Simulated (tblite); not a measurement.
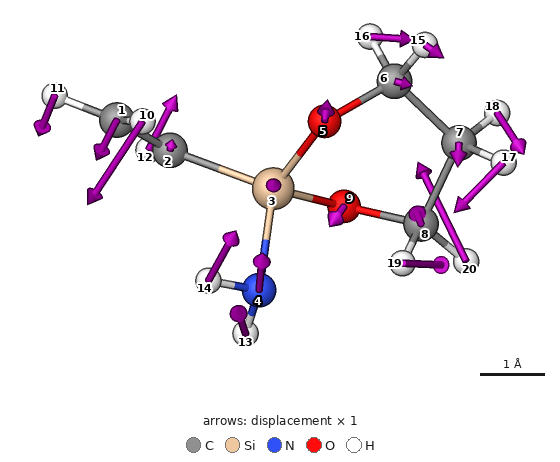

A relaxation of C$_{5}$H$_{11}$NO$_{2}$Si. The starting structure is drawn; purple arrows show the displacements, at their true length. The two geometries are superimposed by the best rigid fit.

A ball-and-stick model, seen face on.

Theory: GFN2-xTB geometry optimisation, gas phase in tblite 0.8.0. 

**Which element moves most?**

Hydrogen: up to 1.91 Å, against 0.99 Å for nitrogen.

**Describe the change and its energy.**

H20 moves most after the best rigid fit: 1.91 Å. Largest moves by element: H 1.91 Å, N 0.99 Å, C 0.87 Å, O 0.56 Å, Si 0.31 Å. Among the contacts that change: Si3–O9 1.723 → 1.637 Å, Si3–O5 1.710 → 1.637 Å, Si3–N4 1.796 → 1.733 Å, C2–Si3 1.823 → 1.884 Å. Bond angles that change, for instance: Si3–O9–C8 102.6° → 121.4°, Si3–N4–H14 104.6° → 116.7°, Si3–N4–H13 107.2° → 116.8°. Among other motions, torsion angles change about C8–O9 by about 105°, C7–C8 by about 105°, C2–Si3 by about 75°. After 267 geometry steps the energy has fallen by 107.2 kJ/mol. The run took 3.8 s on 1 thread of Intel(R) Xeon(R) Platinum 8259CL CPU @ 2.50GHz, with other jobs on the host.
